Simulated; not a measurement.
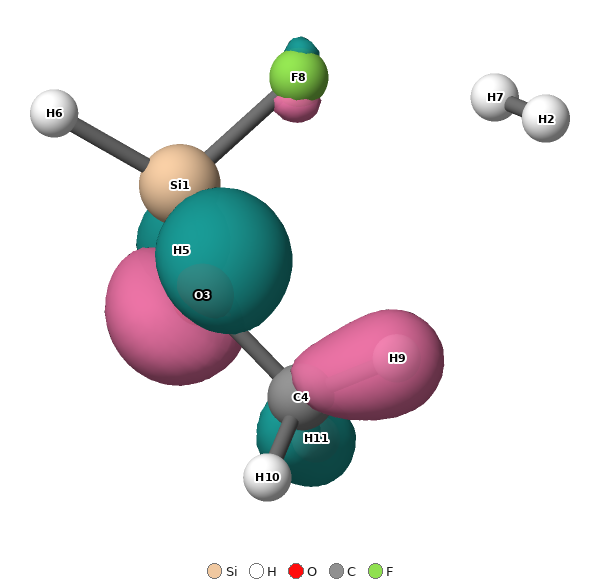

The picture shows: CH5FOSi···H2. The HOMO at ±0.2 Å⁻³ᐟ² (teal and pink are the two phases), seen at a tilt.

The product side of a reaction path; geometry: PBE0-D4/def2-TZVP.

All numbers below come from RKS PBE0-D4/def2-TZVPP.

```yaml
atoms:
  - { symbol: Si, position_ang: [0.2675, 1.1787, 0.9877] }
  - { symbol: H, position_ang: [1.9018, -2.4880, -0.6503] }
  - { symbol: O, position_ang: [-0.8757, 0.0972, 0.5966] }
  - { symbol: C, position_ang: [-1.2435, -0.2688, -0.7169] }
  - { symbol: H, position_ang: [0.1310, 2.4066, 0.1666] }
  - { symbol: H, position_ang: [0.1631, 1.4065, 2.4407] }
  - { symbol: H, position_ang: [1.9798, -1.8245, -0.3161] }
  - { symbol: F, position_ang: [1.7294, 0.6077, 0.6812] }
  - { symbol: H, position_ang: [-0.5748, -1.0436, -1.1012] }
  - { symbol: H, position_ang: [-2.2607, -0.6617, -0.6903] }
  - { symbol: H, position_ang: [-1.2181, 0.5899, -1.3977] }
```

### What is the character of this orbital?

Its weight (Hirshfeld) is mainly on O3 (about 50 %), C4 (about 15 %), Si1 (about 10 %), H9 (about 5 %) and H5 (about 5 %). Its energy is −8.81 eV.

Time and hardware: the PBE0-D4/def2-TZVPP run behind this (11 atoms in its input) took 1.9 s of wall time on 4 threads of Arm Neoverse V1. The command was `dft run in.yaml --threads 4 --pin off --events-out ev --progress --plain --max-ram 9574MiB`. The host was shared, and the program was a development build.
